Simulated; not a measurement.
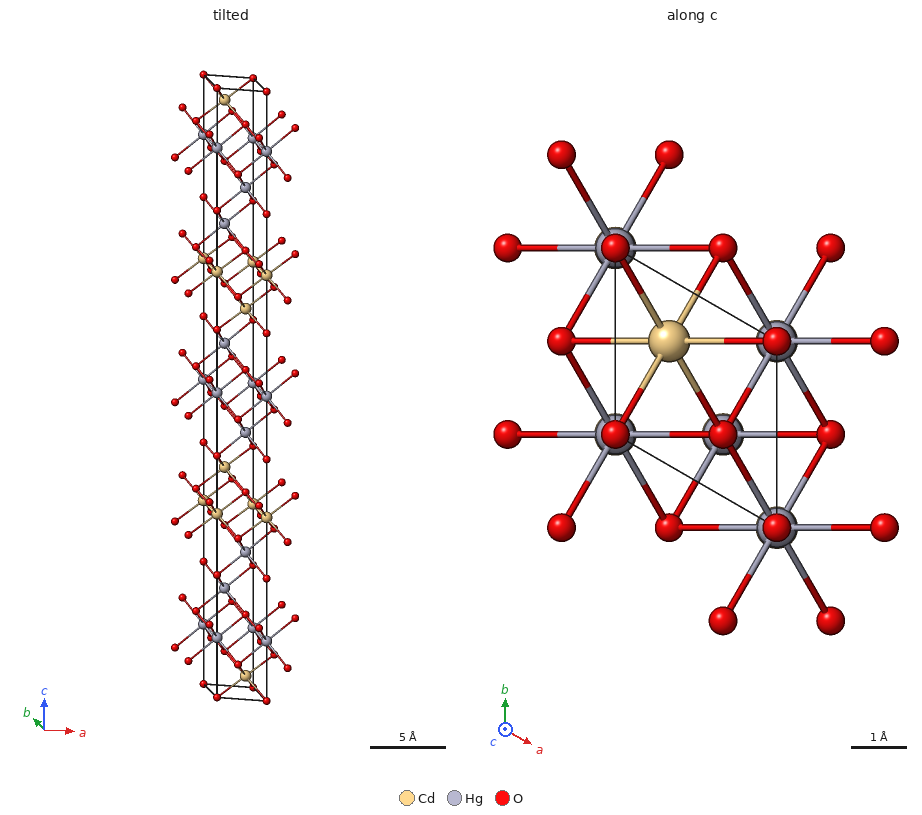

Ball-and-stick representation of a periodic structure, projected slightly off an axis and along the c axis. The frame is the conventional unit cell; atoms at its boundary are shown with their periodic copies. Some atoms of the next cells are drawn as well.

Cd2Hg3O5, space group R-3m (No. 166), a = 3.429 Å, b = 3.429 Å, c = 42.310 Å, α = 90.00°, β = 90.00°, γ = 120.00°. The model was built from a structure type filled with these elements by a generator (whether the compound takes this form wasn't checked). Earlier steps of the study, as a rule a relaxation of our own, may have changed the cell and positions, so they can lie some per cent off the listed ones. A calculation with the program used it as input.

This one geometry was computed with an electronic-structure code (DFT, plane waves, PAW) at three levels of theory: PBE, r2SCAN and PBEsol.

Question: Which level gives the highest pressure at this volume, and what does that say about its equilibrium volume?

Answer: Highest: PBE (0.0 GPa), which points to the largest equilibrium volume. Lowest, with the smallest volume: PBEsol (-6.4 GPa). Levels within 0.5 GPa of each other can't be told apart.

Question: How does the band gap change with the level of theory?

Answer: All levels give a metal, though semilocal functionals underestimate gaps and can close a small one.

Question: Collect the results in a table.

Answer:
| level | cutoff (eV) | k-mesh of the run's cell | gap (eV) | pressure (GPa) |
| --- | --- | --- | --- | --- |
| PBE | 420 | 12×12×12 | metal | 0.0 |
| r2SCAN | 500 | 12×12×12 | metal | -5.0 |
| PBEsol | 420 | 12×12×12 | metal | -6.4 |

Gaps are taken on the k-mesh, the band path or extra points of each run.

Wall time of the runs with 10 atoms in the input: PBEsol single point, 2.6 min; PBE single point, 3.1 min; r2SCAN single point, 3.6 min. They ran on 4 threads of Intel Xeon at 2.7 GHz. Launch command: `dft run input.yaml --threads 4 --pin off --max-ram 8192MiB --backend cpu --events-out ev --progress --plain --runs-dir out`. The times give a sense of scale, and aren't a controlled comparison. The hosts were shared, so the times are rough. The program was a development build.
